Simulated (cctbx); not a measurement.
# Structure factors of RbMgF₃: free atoms against the crystal

RbMgF₃ in the cubic space group Pm3̄m, a = 4.107 Å. Static structure factors of the conventional cell, from a PBE density from GPAW (a 550 eV cutoff and 5 × 5 × 5 k-points), are set against those of free spherical atoms at the same places. The geometry is the one relaxed with PBE.

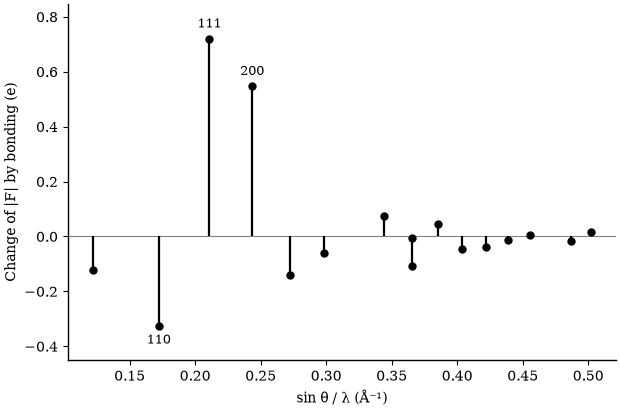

Among the reflections shown the largest change is on 111: |F| goes from 39.73 to 40.45 e, a change of +1.8 %. Past 0.34 Å⁻¹ no reflection shown changes by more than 0.11 e. The outer electrons, which bonding moves, are spread out in space, so they scatter to low angles; the compact cores rule the rest.

| reflection | d (Å) | free atoms (e) | crystal (e) | change (e) |
| --- | --- | --- | --- | --- |
| 100 | 4.107 | 14.95 | 14.83 | −0.123 |
| 110 | 2.904 | 32.66 | 32.34 | −0.325 |
| 111 | 2.371 | 39.73 | 40.45 | 0.720 |
| 200 | 2.053 | 53.33 | 53.88 | 0.547 |
| 210 | 1.837 | 13.02 | 12.87 | −0.142 |
| 211 | 1.677 | 27.61 | 27.55 | −0.060 |
| 220 | 1.452 | 43.71 | 43.79 | 0.073 |
| 221 | 1.369 | 12.20 | 12.19 | −0.006 |

The run says nothing on whether this crystal structure is the stable one.

Unless a measurement is named, the values are calculated.

Measured cost of this study's runs, whether or not they are used above (RbMgF3), on shared hosts:

| program | run | level | atoms | k-mesh | cutoff | hardware | wall time |
| --- | --- | --- | --- | --- | --- | --- | --- |
| GPAW | SCF and density | PBE | 5 | 5×5×5 | 550 eV | 4 MPI ranks of Arm Neoverse V2 | 5.9 s |
| cctbx | structure factors | – | – | – | – | 1 thread of Arm Neoverse V2 | 0.24 s |

Each time is that of one step. Some steps read the files of earlier runs, which need not all be listed here.
